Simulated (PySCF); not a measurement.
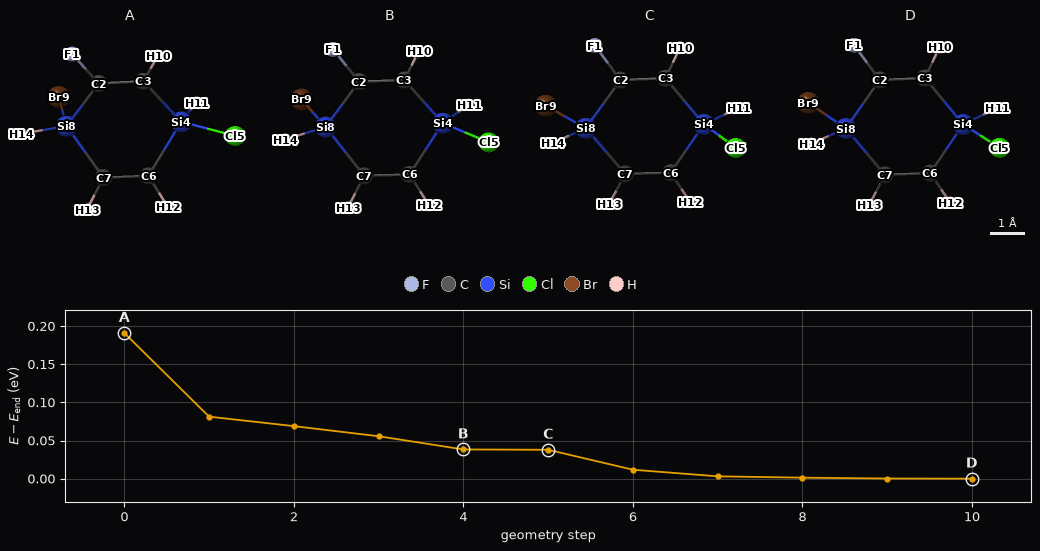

Frames of a relaxation of C₄H₅BrClFSi₂, marked on the history of the run. The picture is a ball-and-stick view, seen at a tilt.

The start comes from GFN2-xTB.

Theory: PBE0-D3(BJ)/def2-SVP geometry optimisation, gas phase in PySCF 2.14.0, density-fitted response routines. 

Describe the path.

Answer. The energy falls by 0.191 eV in 10 geometry steps. The atom that moves furthest after the best rigid fit is Br9 (1.00 Å). Largest moves by element: Br 1.00 Å, Cl 0.88 Å, H 0.80 Å, F 0.54 Å, C 0.24 Å, Si 0.21 Å. Near-neighbour distances that change, for instance: Si4–Si8 3.396 → 3.475 Å, Si4–Cl5 2.020 → 2.076 Å, Si8–H14 1.455 → 1.487 Å, C3–Si4 1.878 → 1.853 Å. Among the angles between lasting bonds that change: Cl5–Si4–H11 110.0° → 106.2°, C7–Si8–H14 116.0° → 112.7°, C3–Si4–C6 108.2° → 111.1°. Among other motions, torsion angles change about C2–Si8 by about 30°, C7–Si8 by about 25°, C3–Si4 by about 25°. The run took roughly 10 core-minutes on a shared host. From step 0 to 4: Br9 moves most (0.54 Å), energy −0.153 eV. From step 4 to 5: Br9 moves most (0.56 Å), energy 0.000 eV. From step 5 to 10: Cl and Br atoms move most (0.12 Å), energy −0.038 eV.

```json
{"step": "0", "E − E(0), eV": "0.0000"}
{"step": "1", "E − E(0), eV": "-0.1096"}
{"step": "2", "E − E(0), eV": "-0.1221"}
{"step": "3", "E − E(0), eV": "-0.1353"}
{"step": "4", "E − E(0), eV": "-0.1526"}
{"step": "5", "E − E(0), eV": "-0.1531"}
{"step": "6", "E − E(0), eV": "-0.1792"}
{"step": "7", "E − E(0), eV": "-0.1879"}
{"step": "8", "E − E(0), eV": "-0.1896"}
{"step": "9", "E − E(0), eV": "-0.1907"}
{"step": "10", "E − E(0), eV": "-0.1909"}
```
